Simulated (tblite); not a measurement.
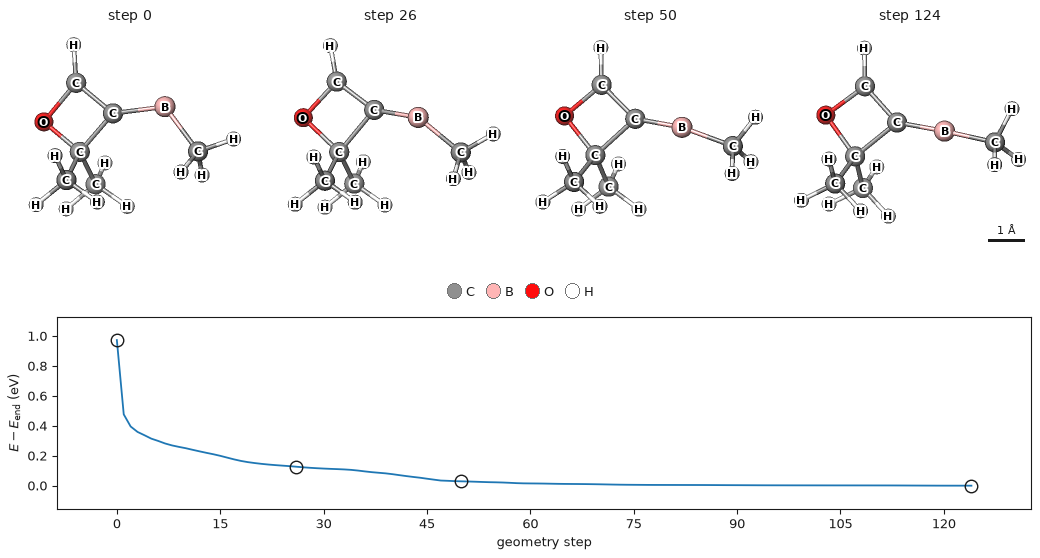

Frames of a relaxation of C6H10BO (multiplicity 2), marked on the history of the run. A ball-and-stick model, seen at a tilt.

Computed with GFN2-xTB geometry optimisation, gas phase (tblite). 

> Describe the path.

The atom that moves furthest after the best rigid fit is an H atom (1.15 Å). Largest moves by element: H 1.15 Å, B 0.68 Å, C 0.55 Å, O 0.20 Å. Some distances before and after: B–C 1.544 → 1.416 Å, C–C 1.445 → 1.543 Å, C–O 1.362 → 1.450 Å, B–C 1.598 → 1.540 Å. Bond angles that change, for instance: C–B–C 121.6° → 176.9°, O–C–H 134.3° → 123.4°, B–C–C 135.2° → 143.4°. Over 124 geometry steps the energy falls by 0.973 eV. The run took 0.83 s on 1 thread of Arm Neoverse V1 (shared host). From step 0 to 26: the B atom moves most (0.41 Å), energy −0.846 eV. From step 26 to 50: an H atom moves most (0.68 Å), energy −0.098 eV. From step 50 to 124: an H atom moves most (0.39 Å), energy −0.029 eV.

| step | E − E(0), eV |
| --- | --- |
| 0 | 0.0000 |
| 1 | -0.4967 |
| 2 | -0.5776 |
| 3 | -0.6140 |
| 4 | -0.6359 |
| 5 | -0.6589 |
| 6 | -0.6743 |
| 7 | -0.6912 |
| 8 | -0.7041 |
| 9 | -0.7139 |
| 10 | -0.7228 |
| 16 | -0.7856 |
| 22 | -0.8320 |
| 28 | -0.8536 |
| 34 | -0.8676 |
| 40 | -0.8963 |
| 46 | -0.9328 |
| 52 | -0.9467 |
| 58 | -0.9562 |
| 64 | -0.9609 |
| 70 | -0.9640 |
| 76 | -0.9677 |
| 82 | -0.9686 |
| 88 | -0.9695 |
| 94 | -0.9706 |
| 100 | -0.9711 |
| 106 | -0.9714 |
| 112 | -0.9716 |
| 118 | -0.9727 |
| 124 | -0.9732 |
